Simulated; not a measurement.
System: CsCmO2, space group R-3m, 4 atoms in the cell, NaFeO2 type.

```yaml
crystal:
  lattice:
    - [1.94003, 1.12007, 7.04304]
    - [-1.94003, 1.12007, 7.04304]
    - [0.00000, -2.24015, 7.04304]
  atoms:
    - { symbol: Cs, position: [0.50000, 0.50000, 0.50000] }
    - { symbol: Cm, position: [0.00000, 0.00000, 0.00000] }
    - { symbol: O, position: [0.26670, 0.26670, 0.26670] }
    - { symbol: O, position: [0.73330, 0.73330, 0.73330] }
```

Computed with an electronic-structure code: DFT LDA+U, scalar-relativistic, plane waves, PAW, Ueff = 5.3 eV on Cm f, spin-polarised, 4×4×4 k mesh, Gaussian smearing of 0.05 eV.

How will the Cm f shell be filled?

Counting eigenvalues over 0.6 as filled, Cm has 7 filled f states (f⁷), 7 up and 0 down; the eigenvalues sum to 7.1.

The run may have settled in a state above the lowest, so this need not be the ground state. Start of the run: from atoms. Such runs often end in metastable states, so this need not be the lowest one. The atoms aren't at rest in this cell (largest force 2.2 eV/Å), so the relaxed material can differ. The k mesh is coarse for this system. The cell is at −15 GPa in this functional. Spin-orbit coupling is left out, which matters for Cm.

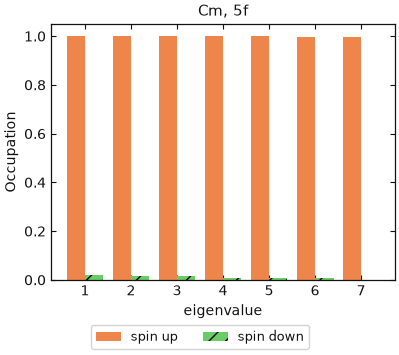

Eigenvalues of the local occupation matrix of the f shell (Löwdin-orthogonalised atomic projectors).

Timing: the LDA+U single point behind this (4 atoms in its input) took 4.2 s of wall time on 4 threads of Arm Neoverse N1, with a peak memory of 0.53 GiB. Launch command: `dft run input.yaml --threads 4 --pin off --max-ram 6144MiB --backend cpu --events-out ev --progress --plain --runs-dir out`. The host was shared, and the program was a development build.
